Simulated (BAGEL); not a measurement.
**BSiN2H5 (SMILES N[SiH]1BN1) at RI-MP2/cc-pVDZ (density fitting with qzvpp-jkfit)**

What is the energy change on altering one bond length of BSiN2H5 at RI-MP2/cc-pVDZ (density fitting with qzvpp-jkfit)? 

Program for the calculation: BAGEL 1.2.2.

18 further runs of the same task are left out: 2 that didn't finish, 16 set aside as unsound or not needed.

### 1 Starting point

BSiN2H5: 9 atoms, total charge 0, spin state singlet. SMILES: `N[SiH]1BN1`. The shape is that of a PBE0-D4/def2-TZVP optimisation. This is one conformer, not always the lowest.

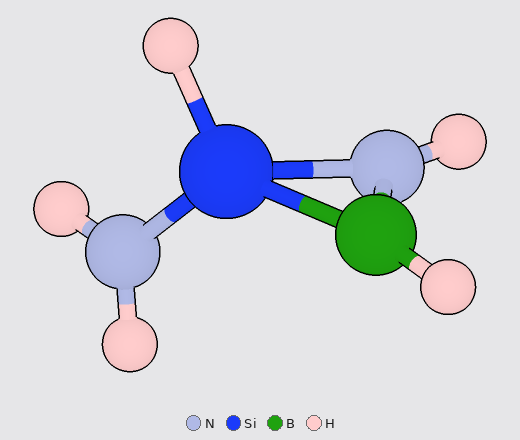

The structure, seen from a chosen angle (nitrogen light blue, silicon blue, boron green, hydrogen pink).

### 2 A single-point energy at RI-MP2/cc-pVDZ (density fitting with qzvpp-jkfit)

job.json

```json
{ "bagel" : [

{
  "title" : "molecule",
  "basis" : "cc-pvdz.json",
  "df_basis" : "qzvpp-jkfit",
  "angstrom" : "true",
  "geometry" : [
    { "atom" : "N", "xyz" : [   -0.637800,    1.588100,    0.218200 ] },
    { "atom" : "Si", "xyz" : [    0.258900,    0.175500,    0.530500 ] },
    { "atom" : "B", "xyz" : [   -0.233900,   -1.625800,    0.110200 ] },
    { "atom" : "N", "xyz" : [    0.650500,   -0.971600,   -0.738400 ] },
    { "atom" : "H", "xyz" : [   -0.221300,    2.503300,    0.212900 ] },
    { "atom" : "H", "xyz" : [   -1.561800,    1.577300,   -0.177300 ] },
    { "atom" : "H", "xyz" : [    1.441200,    0.620900,    1.305200 ] },
    { "atom" : "H", "xyz" : [   -0.741300,   -2.702400,    0.114400 ] },
    { "atom" : "H", "xyz" : [    1.134000,   -1.211600,   -1.592900 ] }
  ]
},
{
  "title" : "hf"
},
{
  "title" : "mp2",
  "ncore" : 8
}

]}
```

The basis set cc-pVDZ is read from a file made from the Basis Set Exchange's data (not shown).

Started as:

```console
$ BAGEL_NUM_THREADS=1 BAGEL job.json > job.out
```

The program printed:

```text
* using 1 threads per process

  ===============================================================
  ===============================================================

  *** Geometry ***

  { "atom" : "N", "xyz" : [     -1.205267,      3.001074,      0.412338 ] },
  { "atom" : "Si", "xyz" : [      0.489250,      0.331647,      1.002500 ] },
  { "atom" : "B", "xyz" : [     -0.442007,     -3.072317,      0.208248 ] },
  { "atom" : "N", "xyz" : [      1.229267,     -1.836058,     -1.395374 ] },
  { "atom" : "H", "xyz" : [     -0.418196,      4.730551,      0.402323 ] },
  { "atom" : "H", "xyz" : [     -2.951374,      2.980665,     -0.335048 ] },
  { "atom" : "H", "xyz" : [      2.723473,      1.173331,      2.466471 ] },
  { "atom" : "H", "xyz" : [     -1.400854,     -5.106796,      0.216185 ] },
  { "atom" : "H", "xyz" : [      2.142949,     -2.289592,     -3.010145 ] },

  Number of auxiliary basis functions:      447

  Since a DF basis is specified, we compute 2- and 3-index integrals:
    o Being stored without compression. Storage requirement is 0.026 GB

  Number of basis functions:       85
  Number of electrons      :       38

    * METHOD: MOLECULE                             0.21

  *** RHF ***

  === Nuclear Repulsion ===
   149.9626743324

      * DIIS with orbital gradients will be used.

  === RHF iteration (cc-pvdz.json) ===
      0       -425.10940359          0.02196270           0.06
      1       -425.33632983          0.01471300           0.06
      2       -425.44861763          0.00179596           0.05
      3       -425.45082513          0.00073104           0.06
      4       -425.45113392          0.00015909           0.06
      5       -425.45115131          0.00004620           0.06
      6       -425.45115326          0.00001494           0.05
      7       -425.45115360          0.00000454           0.06
      8       -425.45115364          0.00000159           0.05
      9       -425.45115364          0.00000061           0.06
     10       -425.45115364          0.00000021           0.05
     11       -425.45115364          0.00000011           0.05
     12       -425.45115364          0.00000003           0.05
     13       -425.45115364          0.00000001           0.05
    * SCF iteration converged.

    * Permanent dipole moment:
           (   -0.033330,    -0.550223,     0.542024) a.u.

    * METHOD: HF                                   0.93

  *** RHF ***

  === Nuclear Repulsion ===
   149.9626743324

      * DIIS with orbital gradients will be used.

  === RHF iteration (cc-pvdz.json) ===
      0       -425.45115364          0.00000000           0.05
    * SCF iteration converged.

    * Permanent dipole moment:
           (   -0.033330,    -0.550224,     0.542024) a.u.

  === DF-MP2 calculation ===

    * freezing 8 orbitals
    * 3-index integral transformation done
    * assembly done

      MP2 correlation energy:   -0.5148673672      0.04

      MP2 total energy:       -425.9660210060

    * METHOD: MP2                                  0.16

  ===============================================================
```

Run time: 1.4 s. Hardware: 1 thread of Arm Neoverse V1, shared host; peak memory 0.11 GiB.

### 3 The distorted shape, same level

job.json

```json
{ "bagel": [

{
  "title": "molecule",
  "basis": "cc-pvdz.json",
  "df_basis": "qzvpp-jkfit",
  "angstrom": "true",
  "geometry": [
    { "atom": "N", "xyz": [      -1.086148,       2.294396,       0.062051 ] },
    { "atom": "Si", "xyz": [       0.258900,       0.175500,       0.530500 ] },
    { "atom": "B", "xyz": [      -0.233900,      -1.625800,       0.110200 ] },
    { "atom": "N", "xyz": [       0.650500,      -0.971600,      -0.738400 ] },
    { "atom": "H", "xyz": [      -0.669648,       3.209596,       0.056751 ] },
    { "atom": "H", "xyz": [      -2.010148,       2.283596,      -0.333449 ] },
    { "atom": "H", "xyz": [       1.441200,       0.620900,       1.305200 ] },
    { "atom": "H", "xyz": [      -0.741300,      -2.702400,       0.114400 ] },
    { "atom": "H", "xyz": [       1.134000,      -1.211600,      -1.592900 ] }
  ]
},

{
  "title": "hf"
},

{
  "title": "mp2",
  "ncore": 8
}

]}
```

The basis set cc-pVDZ is read from a file made from the Basis Set Exchange's data (not shown).

Started as:

```console
$ BAGEL_NUM_THREADS=1 BAGEL job.json > job.out
```

The program printed:

```text
* using 1 threads per process

  ===============================================================
  ===============================================================

  *** Geometry ***

  { "atom" : "N", "xyz" : [     -2.052522,      4.335780,      0.117259 ] },
  { "atom" : "Si", "xyz" : [      0.489250,      0.331647,      1.002500 ] },
  { "atom" : "B", "xyz" : [     -0.442007,     -3.072317,      0.208248 ] },
  { "atom" : "N", "xyz" : [      1.229267,     -1.836058,     -1.395374 ] },
  { "atom" : "H", "xyz" : [     -1.265451,      6.065257,      0.107244 ] },
  { "atom" : "H", "xyz" : [     -3.798629,      4.315371,     -0.630127 ] },
  { "atom" : "H", "xyz" : [      2.723473,      1.173331,      2.466471 ] },
  { "atom" : "H", "xyz" : [     -1.400854,     -5.106796,      0.216185 ] },
  { "atom" : "H", "xyz" : [      2.142949,     -2.289592,     -3.010145 ] },

  Number of auxiliary basis functions:      447

  Since a DF basis is specified, we compute 2- and 3-index integrals:
    o Being stored without compression. Storage requirement is 0.026 GB

  Number of basis functions:       85
  Number of electrons      :       38

    * METHOD: MOLECULE                             0.21

  *** RHF ***

  === Nuclear Repulsion ===
   134.0614295130

      * DIIS with orbital gradients will be used.

  === RHF iteration (cc-pvdz.json) ===
      0       -424.92420890          0.02333992           0.05
      1       -425.13332270          0.01816050           0.05
      2       -425.31528886          0.00200743           0.05
      3       -425.31887197          0.00079731           0.05
      4       -425.31943115          0.00026199           0.05
      5       -425.31953940          0.00014093           0.05
      6       -425.31957259          0.00005908           0.05
      7       -425.31958282          0.00001270           0.05
      8       -425.31958315          0.00000726           0.05
      9       -425.31958323          0.00000337           0.05
     10       -425.31958327          0.00000179           0.05
     11       -425.31958329          0.00000098           0.05
     12       -425.31958329          0.00000042           0.05
     13       -425.31958329          0.00000024           0.05
     14       -425.31958329          0.00000009           0.05
     15       -425.31958329          0.00000004           0.05
     16       -425.31958329          0.00000002           0.05
     17       -425.31958329          0.00000001           0.05
    * SCF iteration converged.

    * Permanent dipole moment:
           (   -0.794456,     0.897888,     0.367525) a.u.

    * METHOD: HF                                   1.11

  *** RHF ***

  === Nuclear Repulsion ===
   134.0614295130

      * DIIS with orbital gradients will be used.

  === RHF iteration (cc-pvdz.json) ===
      0       -425.31958329          0.00000001           0.05
    * SCF iteration converged.

    * Permanent dipole moment:
           (   -0.794456,     0.897887,     0.367524) a.u.

  === DF-MP2 calculation ===

    * freezing 8 orbitals
    * 3-index integral transformation done
    * assembly done

      MP2 correlation energy:   -0.5256326328      0.03

      MP2 total energy:       -425.8452159239

    * METHOD: MP2                                  0.15

  ===============================================================
```

Run time: 1.6 s. Hardware: 1 thread of Arm Neoverse V1, shared host; peak memory 0.11 GiB.

### 4 Summary of results

Level: RI-MP2/cc-pVDZ (density fitting with qzvpp-jkfit), 8 core orbitals frozen.

| quantity | value |
| --- | --- |
| first shape: total energy | -425.96602 Eh |
| first shape: correlation energy (8 core orbitals frozen) | -514.9 mEh |
| distorted shape: total energy | -425.84522 Eh |
| distorted shape: correlation energy (8 core orbitals frozen) | -525.6 mEh |
| energy change with the N1–Si2 bond stretched from 1.702 to 2.553 Å | 3.287 eV |

With the N1–Si2 bond stretched from 1.702 to 2.553 Å the energy rises by 3.29 eV (317 kJ/mol). The first shape isn't relaxed at this level, so the change isn't measured from a minimum.
